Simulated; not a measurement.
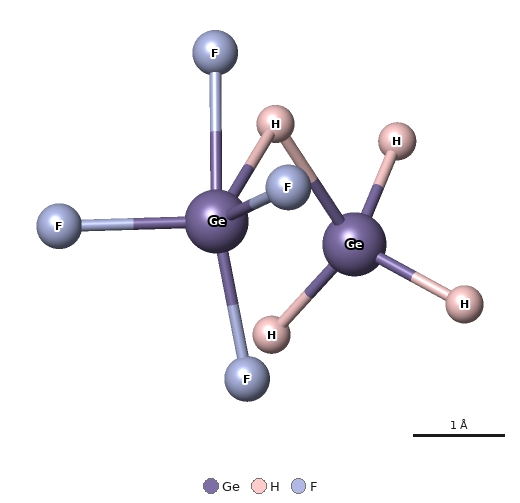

The structure as given in the input (ball-and-stick view, seen at a tilt). Sticks mark near contacts. Bond lengths as drawn: F–Ge 1.73 to 1.95 Å and Ge–H 1.54 to 1.86 Å.

Molecular dynamics, with input and output: Ge2H4F4 (part 1 of 3)

The run: molecular dynamics of Ge2H4F4. Method and program: RKS PBE/def2-SVP.

It belongs to a series of runs on one base structure; here: dynamics from the highest image of the converged band.

## Output
```
Engine: dft, aarch64-unknown-linux-gnu
Functional definition: PBE
  parameter kappa = 0.804
  parameter beta = 0.06672455060314922
  exchange = pbe_x(kappa = kappa, mu = beta*pi^2/3)
  correlation = pbe_c(beta = beta)
1526 factors; their error is unknown
mean field evaluation 1: about -123913.8194 eV, gradient 6.7e1 eV
mean field evaluation 2: about -123884.2223 eV, gradient 1.5e2 eV
mean field evaluation 4: about -123920.2682 eV, gradient 1.0e1 eV
mean field evaluation 8: about -123920.4581 eV, gradient 1.3e-1 eV
mean field evaluation 16: about -123920.3581 eV, gradient 1.0e-3 eV
mean field -123920.35806998 eV, -4553.9891628360 hartree, gradient 5.8e-5 eV, S^2 0.000000; 0 other end points of the search recorded, 0 dependent functions left out
the calculation of the forces begins
reference -123920.35810723 eV, -4553.9891642051 hartree; 52, 52 occupied and 88, 88 virtual orbitals, 1526 factors
md step     0: t =     0.00 fs  T =   300.0 K  F+E_penalty+E_count = -123920.35806998 eV  E_kin = 0.310224 eV  conserved = -123920.04784598 eV  (29 SCF iters)
these checks for a lower state are left out or cut short: starts, cluster_reference, orbital_swaps, neighbouring_geometries, increment
1526 factors; their error is unknown
mean field -123920.35521693 eV, -4553.9890579885 hartree, gradient 1.1e-5 eV, S^2 0.000000; 0 other end points of the search recorded, 0 dependent functions left out
the calculation of the forces begins
reference -123920.35525420 eV, -4553.9890593583 hartree; 52, 52 occupied and 88, 88 virtual orbitals, 1526 factors
md step     1: t =     0.50 fs  T =   297.3 K  F+E_penalty+E_count = -123920.35521693 eV  E_kin = 0.307403 eV  conserved = -123920.04781348 eV  (31 SCF iters)
[... from here on the SCF iterations and repeated set-up lines of each step are left out, up to the last step ...]
md step     2: t =     1.00 fs  T =   289.4 K  F+E_penalty+E_count = -123920.34697651 eV  E_kin = 0.299226 eV  conserved = -123920.04775078 eV  (31 SCF iters)
md step     3: t =     1.50 fs  T =   277.2 K  F+E_penalty+E_count = -123920.33429359 eV  E_kin = 0.286625 eV  conserved = -123920.04766868 eV  (30 SCF iters)
md step     4: t =     2.00 fs  T =   261.9 K  F+E_penalty+E_count = -123920.31842815 eV  E_kin = 0.270849 eV  conserved = -123920.04757906 eV  (31 SCF iters)
md step     5: t =     2.50 fs  T =   244.9 K  F+E_penalty+E_count = -123920.30077482 eV  E_kin = 0.253283 eV  conserved = -123920.04749189 eV  (31 SCF iters)
md step     6: t =     3.00 fs  T =   227.5 K  F+E_penalty+E_count = -123920.28270483 eV  E_kin = 0.235290 eV  conserved = -123920.04741474 eV  (31 SCF iters)
md step     7: t =     3.50 fs  T =   210.9 K  F+E_penalty+E_count = -123920.26544086 eV  E_kin = 0.218087 eV  conserved = -123920.04735428 eV  (31 SCF iters)
md step     8: t =     4.00 fs  T =   196.0 K  F+E_penalty+E_count = -123920.24996036 eV  E_kin = 0.202649 eV  conserved = -123920.04731173 eV  (31 SCF iters)
md step     9: t =     4.50 fs  T =   183.4 K  F+E_penalty+E_count = -123920.23694304 eV  E_kin = 0.189653 eV  conserved = -123920.04728994 eV  (31 SCF iters)
md step    10: t =     5.00 fs  T =   173.5 K  F+E_penalty+E_count = -123920.22673660 eV  E_kin = 0.179448 eV  conserved = -123920.04728901 eV  (31 SCF iters)
md step    11: t =     5.50 fs  T =   166.4 K  F+E_penalty+E_count = -123920.21935347 eV  E_kin = 0.172047 eV  conserved = -123920.04730660 eV  (31 SCF iters)
md step    12: t =     6.00 fs  T =   161.6 K  F+E_penalty+E_count = -123920.21449674 eV  E_kin = 0.167154 eV  conserved = -123920.04734228 eV  (31 SCF iters)
md step    13: t =     6.50 fs  T =   158.8 K  F+E_penalty+E_count = -123920.21159998 eV  E_kin = 0.164209 eV  conserved = -123920.04739059 eV  (31 SCF iters)
md step    14: t =     7.00 fs  T =   157.1 K  F+E_penalty+E_count = -123920.20990403 eV  E_kin = 0.162459 eV  conserved = -123920.04744484 eV  (31 SCF iters)
md step    15: t =     7.50 fs  T =   155.8 K  F+E_penalty+E_count = -123920.20855804 eV  E_kin = 0.161060 eV  conserved = -123920.04749799 eV  (32 SCF iters)
md step    16: t =     8.00 fs  T =   154.0 K  F+E_penalty+E_count = -123920.20674178 eV  E_kin = 0.159201 eV  conserved = -123920.04754057 eV  (32 SCF iters)
md step    17: t =     8.50 fs  T =   151.1 K  F+E_penalty+E_count = -123920.20380856 eV  E_kin = 0.156244 eV  conserved = -123920.04756426 eV  (32 SCF iters)
md step    18: t =     9.00 fs  T =   146.9 K  F+E_penalty+E_count = -123920.19942097 eV  E_kin = 0.151859 eV  conserved = -123920.04756185 eV  (31 SCF iters)
md step    19: t =     9.50 fs  T =   141.3 K  F+E_penalty+E_count = -123920.19365696 eV  E_kin = 0.146127 eV  conserved = -123920.04752999 eV  (31 SCF iters)
md step    20: t =    10.00 fs  T =   135.0 K  F+E_penalty+E_count = -123920.18705019 eV  E_kin = 0.139578 eV  conserved = -123920.04747266 eV  (31 SCF iters)
md step    21: t =    10.50 fs  T =   128.7 K  F+E_penalty+E_count = -123920.18052905 eV  E_kin = 0.133129 eV  conserved = -123920.04740022 eV  (31 SCF iters)
md step    22: t =    11.00 fs  T =   123.7 K  F+E_penalty+E_count = -123920.17524798 eV  E_kin = 0.127919 eV  conserved = -123920.04732924 eV  (31 SCF iters)
md step    23: t =    11.50 fs  T =   120.9 K  F+E_penalty+E_count = -123920.17232812 eV  E_kin = 0.125049 eV  conserved = -123920.04727866 eV  (31 SCF iters)
md step    24: t =    12.00 fs  T =   121.2 K  F+E_penalty+E_count = -123920.17256668 eV  E_kin = 0.125302 eV  conserved = -123920.04726425 eV  (31 SCF iters)
md step    25: t =    12.50 fs  T =   124.7 K  F+E_penalty+E_count = -123920.17619828 eV  E_kin = 0.128905 eV  conserved = -123920.04729318 eV  (32 SCF iters)
md step    26: t =    13.00 fs  T =   131.0 K  F+E_penalty+E_count = -123920.18278661 eV  E_kin = 0.135426 eV  conserved = -123920.04736090 eV  (31 SCF iters)
md step    27: t =    13.50 fs  T =   139.1 K  F+E_penalty+E_count = -123920.19128872 eV  E_kin = 0.143835 eV  conserved = -123920.04745337 eV  (31 SCF iters)
md step    28: t =    14.00 fs  T =   147.7 K  F+E_penalty+E_count = -123920.20027249 eV  E_kin = 0.152722 eV  conserved = -123920.04755034 eV  (31 SCF iters)
md step    29: t =    14.50 fs  T =   155.3 K  F+E_penalty+E_count = -123920.20822525 eV  E_kin = 0.160593 eV  conserved = -123920.04763213 eV  (31 SCF iters)
md step    30: t =    15.00 fs  T =   160.7 K  F+E_penalty+E_count = -123920.21386283 eV  E_kin = 0.166179 eV  conserved = -123920.04768334 eV  (31 SCF iters)
md step    31: t =    15.50 fs  T =   163.1 K  F+E_penalty+E_count = -123920.21636813 eV  E_kin = 0.168672 eV  conserved = -123920.04769661 eV  (31 SCF iters)
md step    32: t =    16.00 fs  T =   162.3 K  F+E_penalty+E_count = -123920.21551248 eV  E_kin = 0.167841 eV  conserved = -123920.04767195 eV  (31 SCF iters)
md step    33: t =    16.50 fs  T =   158.6 K  F+E_penalty+E_count = -123920.21165853 eV  E_kin = 0.164042 eV  conserved = -123920.04761638 eV  (31 SCF iters)
md step    34: t =    17.00 fs  T =   152.9 K  F+E_penalty+E_count = -123920.20566214 eV  E_kin = 0.158122 eV  conserved = -123920.04754015 eV  (31 SCF iters)
md step    35: t =    17.50 fs  T =   146.3 K  F+E_penalty+E_count = -123920.19871225 eV  E_kin = 0.151257 eV  conserved = -123920.04745479 eV  (32 SCF iters)
md step    36: t =    18.00 fs  T =   140.0 K  F+E_penalty+E_count = -123920.19214358 eV  E_kin = 0.144771 eV  conserved = -123920.04737281 eV  (32 SCF iters)
md step    37: t =    18.50 fs  T =   135.3 K  F+E_penalty+E_count = -123920.18724720 eV  E_kin = 0.139943 eV  conserved = -123920.04730434 eV  (32 SCF iters)
md step    38: t =    19.00 fs  T =   133.3 K  F+E_penalty+E_count = -123920.18510841 eV  E_kin = 0.137850 eV  conserved = -123920.04725825 eV  (31 SCF iters)
md step    39: t =    19.50 fs  T =   134.6 K  F+E_penalty+E_count = -123920.18647619 eV  E_kin = 0.139239 eV  conserved = -123920.04723745 eV  (32 SCF iters)
md step    40: t =    20.00 fs  T =   139.7 K  F+E_penalty+E_count = -123920.19168750 eV  E_kin = 0.144442 eV  conserved = -123920.04724505 eV  (32 SCF iters)
md step    41: t =    20.50 fs  T =   148.3 K  F+E_penalty+E_count = -123920.20062805 eV  E_kin = 0.153348 eV  conserved = -123920.04728030 eV  (32 SCF iters)
md step    42: t =    21.00 fs  T =   160.0 K  F+E_penalty+E_count = -123920.21274341 eV  E_kin = 0.165403 eV  conserved = -123920.04734031 eV  (31 SCF iters)
md step    43: t =    21.50 fs  T =   173.7 K  F+E_penalty+E_count = -123920.22708610 eV  E_kin = 0.179668 eV  conserved = -123920.04741820 eV  (31 SCF iters)
md step    44: t =    22.00 fs  T =   188.5 K  F+E_penalty+E_count = -123920.24240598 eV  E_kin = 0.194896 eV  conserved = -123920.04751029 eV  (31 SCF iters)
md step    45: t =    22.50 fs  T =   202.7 K  F+E_penalty+E_count = -123920.25725185 eV  E_kin = 0.209646 eV  conserved = -123920.04760582 eV  (31 SCF iters)
md step    46: t =    23.00 fs  T =   215.1 K  F+E_penalty+E_count = -123920.27011548 eV  E_kin = 0.222420 eV  conserved = -123920.04769570 eV  (31 SCF iters)
md step    47: t =    23.50 fs  T =   224.2 K  F+E_penalty+E_count = -123920.27958339 eV  E_kin = 0.231814 eV  conserved = -123920.04776954 eV  (31 SCF iters)
md step    48: t =    24.00 fs  T =   228.9 K  F+E_penalty+E_count = -123920.28450429 eV  E_kin = 0.236687 eV  conserved = -123920.04781718 eV  (31 SCF iters)
md step    49: t =    24.50 fs  T =   228.5 K  F+E_penalty+E_count = -123920.28415282 eV  E_kin = 0.236324 eV  conserved = -123920.04782930 eV  (31 SCF iters)
md step    50: t =    25.00 fs  T =   223.0 K  F+E_penalty+E_count = -123920.27836936 eV  E_kin = 0.230569 eV  conserved = -123920.04780011 eV  (31 SCF iters)
md step    51: t =    25.50 fs  T =   212.7 K  F+E_penalty+E_count = -123920.26764169 eV  E_kin = 0.219911 eV  conserved = -123920.04773051 eV  (31 SCF iters)
md step    52: t =    26.00 fs  T =   198.7 K  F+E_penalty+E_count = -123920.25308978 eV  E_kin = 0.205461 eV  conserved = -123920.04762860 eV  (31 SCF iters)
md step    53: t =    26.50 fs  T =   182.6 K  F+E_penalty+E_count = -123920.23633133 eV  E_kin = 0.188821 eV  conserved = -123920.04751064 eV  (31 SCF iters)
md step    54: t =    27.00 fs  T =   166.2 K  F+E_penalty+E_count = -123920.21922445 eV  E_kin = 0.171827 eV  conserved = -123920.04739772 eV  (31 SCF iters)
md step    55: t =    27.50 fs  T =   151.1 K  F+E_penalty+E_count = -123920.20353388 eV  E_kin = 0.156222 eV  conserved = -123920.04731231 eV  (31 SCF iters)
md step    56: t =    28.00 fs  T =   138.6 K  F+E_penalty+E_count = -123920.19059431 eV  E_kin = 0.143325 eV  conserved = -123920.04726961 eV  (31 SCF iters)
md step    57: t =    28.50 fs  T =   129.4 K  F+E_penalty+E_count = -123920.18107492 eV  E_kin = 0.133800 eV  conserved = -123920.04727460 eV  (31 SCF iters)
md step    58: t =    29.00 fs  T =   123.4 K  F+E_penalty+E_count = -123920.17490823 eV  E_kin = 0.127590 eV  conserved = -123920.04731813 eV  (31 SCF iters)
md step    59: t =    29.50 fs  T =   119.9 K  F+E_penalty+E_count = -123920.17141233 eV  E_kin = 0.124028 eV  conserved = -123920.04738411 eV  (31 SCF iters)
md step    60: t =    30.00 fs  T =   118.1 K  F+E_penalty+E_count = -123920.16954561 eV  E_kin = 0.122094 eV  conserved = -123920.04745195 eV  (33 SCF iters)
md step    61: t =    30.50 fs  T =   116.7 K  F+E_penalty+E_count = -123920.16821935 eV  E_kin = 0.120715 eV  conserved = -123920.04750477 eV  (32 SCF iters)
md step    62: t =    31.00 fs  T =   115.1 K  F+E_penalty+E_count = -123920.16656799 eV  E_kin = 0.119036 eV  conserved = -123920.04753169 eV  (32 SCF iters)
md step    63: t =    31.50 fs  T =   112.7 K  F+E_penalty+E_count = -123920.16412185 eV  E_kin = 0.116592 eV  conserved = -123920.04752993 eV  (32 SCF iters)
md step    64: t =    32.00 fs  T =   109.6 K  F+E_penalty+E_count = -123920.16085917 eV  E_kin = 0.113356 eV  conserved = -123920.04750303 eV  (32 SCF iters)
md step    65: t =    32.50 fs  T =   106.1 K  F+E_penalty+E_count = -123920.15715732 eV  E_kin = 0.109698 eV  conserved = -123920.04745899 eV  (32 SCF iters)
md step    66: t =    33.00 fs  T =   102.8 K  F+E_penalty+E_count = -123920.15367650 eV  E_kin = 0.106270 eV  conserved = -123920.04740699 eV  (32 SCF iters)
md step    67: t =    33.50 fs  T =   100.4 K  F+E_penalty+E_count = -123920.15121693 eV  E_kin = 0.103861 eV  conserved = -123920.04735559 eV  (32 SCF iters)
md step    68: t =    34.00 fs  T =    99.9 K  F+E_penalty+E_count = -123920.15057984 eV  E_kin = 0.103267 eV  conserved = -123920.04731238 eV  (32 SCF iters)
md step    69: t =    34.50 fs  T =   101.7 K  F+E_penalty+E_count = -123920.15244895 eV  E_kin = 0.105166 eV  conserved = -123920.04728248 eV  (32 SCF iters)
md step    70: t =    35.00 fs  T =   106.4 K  F+E_penalty+E_count = -123920.15730411 eV  E_kin = 0.110035 eV  conserved = -123920.04726927 eV  (32 SCF iters)
md step    71: t =    35.50 fs  T =   114.2 K  F+E_penalty+E_count = -123920.16536545 eV  E_kin = 0.118091 eV  conserved = -123920.04727426 eV  (31 SCF iters)
md step    72: t =    36.00 fs  T =   125.0 K  F+E_penalty+E_count = -123920.17656687 eV  E_kin = 0.129269 eV  conserved = -123920.04729762 eV  (31 SCF iters)
md step    73: t =    36.50 fs  T =   138.5 K  F+E_penalty+E_count = -123920.19055413 eV  E_kin = 0.143216 eV  conserved = -123920.04733809 eV  (32 SCF iters)
md step    74: t =    37.00 fs  T =   154.1 K  F+E_penalty+E_count = -123920.20670536 eV  E_kin = 0.159313 eV  conserved = -123920.04739259 eV  (32 SCF iters)
md step    75: t =    37.50 fs  T =   170.9 K  F+E_penalty+E_count = -123920.22417562 eV  E_kin = 0.176718 eV  conserved = -123920.04745731 eV  (32 SCF iters)
md step    76: t =    38.00 fs  T =   188.0 K  F+E_penalty+E_count = -123920.24196350 eV  E_kin = 0.194436 eV  conserved = -123920.04752714 eV  (32 SCF iters)
md step    77: t =    38.50 fs  T =   204.4 K  F+E_penalty+E_count = -123920.25900163 eV  E_kin = 0.211407 eV  conserved = -123920.04759429 eV  (32 SCF iters)
md step    78: t =    39.00 fs  T =   219.2 K  F+E_penalty+E_count = -123920.27427469 eV  E_kin = 0.226625 eV  conserved = -123920.04764995 eV  (31 SCF iters)
md step    79: t =    39.50 fs  T =   231.4 K  F+E_penalty+E_count = -123920.28695537 eV  E_kin = 0.239270 eV  conserved = -123920.04768580 eV  (31 SCF iters)
md step    80: t =    40.00 fs  T =   240.6 K  F+E_penalty+E_count = -123920.29654194 eV  E_kin = 0.248848 eV  conserved = -123920.04769377 eV  (31 SCF iters)
md step    81: t =    40.50 fs  T =   246.9 K  F+E_penalty+E_count = -123920.30297752 eV  E_kin = 0.255308 eV  conserved = -123920.04766925 eV  (31 SCF iters)
md step    82: t =    41.00 fs  T =   250.6 K  F+E_penalty+E_count = -123920.30671371 eV  E_kin = 0.259100 eV  conserved = -123920.04761338 eV  (31 SCF iters)
md step    83: t =    41.50 fs  T =   252.5 K  F+E_penalty+E_count = -123920.30868445 eV  E_kin = 0.261149 eV  conserved = -123920.04753525 eV  (31 SCF iters)
md step    84: t =    42.00 fs  T =   254.1 K  F+E_penalty+E_count = -123920.31016424 eV  E_kin = 0.262714 eV  conserved = -123920.04745042 eV  (30 SCF iters)
md step    85: t =    42.50 fs  T =   256.4 K  F+E_penalty+E_count = -123920.31251909 eV  E_kin = 0.265139 eV  conserved = -123920.04737962 eV  (30 SCF iters)
md step    86: t =    43.00 fs  T =   260.7 K  F+E_penalty+E_count = -123920.31688858 eV  E_kin = 0.269546 eV  conserved = -123920.04734304 eV  (30 SCF iters)
md step    87: t =    43.50 fs  T =   267.4 K  F+E_penalty+E_count = -123920.32387920 eV  E_kin = 0.276526 eV  conserved = -123920.04735322 eV  (31 SCF iters)
md step    88: t =    44.00 fs  T =   276.5 K  F+E_penalty+E_count = -123920.33336664 eV  E_kin = 0.285954 eV  conserved = -123920.04741304 eV  (30 SCF iters)
md step    89: t =    44.50 fs  T =   287.2 K  F+E_penalty+E_count = -123920.34447027 eV  E_kin = 0.296960 eV  conserved = -123920.04751060 eV  (30 SCF iters)
md step    90: t =    45.00 fs  T =   298.0 K  F+E_penalty+E_count = -123920.35573497 eV  E_kin = 0.308112 eV  conserved = -123920.04762315 eV  (31 SCF iters)
md step    91: t =    45.50 fs  T =   307.3 K  F+E_penalty+E_count = -123920.36547849 eV  E_kin = 0.317755 eV  conserved = -123920.04772319 eV  (31 SCF iters)
md step    92: t =    46.00 fs  T =   313.7 K  F+E_penalty+E_count = -123920.37221783 eV  E_kin = 0.324433 eV  conserved = -123920.04778474 eV  (30 SCF iters)
md step    93: t =    46.50 fs  T =   316.5 K  F+E_penalty+E_count = -123920.37506847 eV  E_kin = 0.327278 eV  conserved = -123920.04778999 eV  (29 SCF iters)
md step    94: t =    47.00 fs  T =   315.5 K  F+E_penalty+E_count = -123920.37401287 eV  E_kin = 0.326278 eV  conserved = -123920.04773472 eV  (29 SCF iters)
md step    95: t =    47.50 fs  T =   311.7 K  F+E_penalty+E_count = -123920.36996114 eV  E_kin = 0.322332 eV  conserved = -123920.04762895 eV  (28 SCF iters)
md step    96: t =    48.00 fs  T =   306.6 K  F+E_penalty+E_count = -123920.36458250 eV  E_kin = 0.317084 eV  conserved = -123920.04749891 eV  (29 SCF iters)
md step    97: t =    48.50 fs  T =   302.2 K  F+E_penalty+E_count = -123920.35992561 eV  E_kin = 0.312550 eV  conserved = -123920.04737543 eV  (28 SCF iters)
md step    98: t =    49.00 fs  T =   300.4 K  F+E_penalty+E_count = -123920.35793898 eV  E_kin = 0.310653 eV  conserved = -123920.04728605 eV  (29 SCF iters)
md step    99: t =    49.50 fs  T =   302.5 K  F+E_penalty+E_count = -123920.36002604 eV  E_kin = 0.312776 eV  conserved = -123920.04725006 eV  (30 SCF iters)
md step   100: t =    50.00 fs  T =   309.0 K  F+E_penalty+E_count = -123920.36675977 eV  E_kin = 0.319490 eV  conserved = -123920.04726939 eV  (29 SCF iters)
md step   101: t =    50.50 fs  T =   319.6 K  F+E_penalty+E_count = -123920.37784862 eV  E_kin = 0.330517 eV  conserved = -123920.04733163 eV  (30 SCF iters)
md step   102: t =    51.00 fs  T =   333.5 K  F+E_penalty+E_count = -123920.39233032 eV  E_kin = 0.344917 eV  conserved = -123920.04741372 eV  (29 SCF iters)
md step   103: t =    51.50 fs  T =   349.5 K  F+E_penalty+E_count = -123920.40891015 eV  E_kin = 0.361417 eV  conserved = -123920.04749357 eV  (29 SCF iters)
md step   104: t =    52.00 fs  T =   366.3 K  F+E_penalty+E_count = -123920.42630607 eV  E_kin = 0.378751 eV  conserved = -123920.04755542 eV  (30 SCF iters)
md step   105: t =    52.50 fs  T =   382.9 K  F+E_penalty+E_count = -123920.44350080 eV  E_kin = 0.395909 eV  conserved = -123920.04759168 eV  (30 SCF iters)
md step   106: t =    53.00 fs  T =   398.7 K  F+E_penalty+E_count = -123920.45985839 eV  E_kin = 0.412252 eV  conserved = -123920.04760670 eV  (30 SCF iters)
md step   107: t =    53.50 fs  T =   413.4 K  F+E_penalty+E_count = -123920.47509892 eV  E_kin = 0.427493 eV  conserved = -123920.04760605 eV  (29 SCF iters)
md step   108: t =    54.00 fs  T =   427.1 K  F+E_penalty+E_count = -123920.48920558 eV  E_kin = 0.441608 eV  conserved = -123920.04759756 eV  (29 SCF iters)
md step   109: t =    54.50 fs  T =   439.7 K  F+E_penalty+E_count = -123920.50230689 eV  E_kin = 0.454720 eV  conserved = -123920.04758720 eV  (28 SCF iters)
md step   110: t =    55.00 fs  T =   451.6 K  F+E_penalty+E_count = -123920.51458830 eV  E_kin = 0.467012 eV  conserved = -123920.04757638 eV  (28 SCF iters)
md step   111: t =    55.50 fs  T =   462.9 K  F+E_penalty+E_count = -123920.52626127 eV  E_kin = 0.478698 eV  conserved = -123920.04756377 eV  (28 SCF iters)
md step   112: t =    56.00 fs  T =   473.9 K  F+E_penalty+E_count = -123920.53758114 eV  E_kin = 0.490036 eV  conserved = -123920.04754471 eV  (29 SCF iters)
md step   113: t =    56.50 fs  T =   484.9 K  F+E_penalty+E_count = -123920.54889801 eV  E_kin = 0.501381 eV  conserved = -123920.04751674 eV  (29 SCF iters)
```

The PBE/def2-SVP dynamics run behind this (10 atoms in its input) needed 4.8 min (wall time) on 4 threads of Arm Neoverse V2, with a peak memory of 0.2 GiB. The command was `dft run input.yaml --threads 4 --pin off --max-ram 5120MiB --backend cpu --events-out ev --progress --plain --runs-dir out`. The host was shared, so the time is rough. The program was a development build.
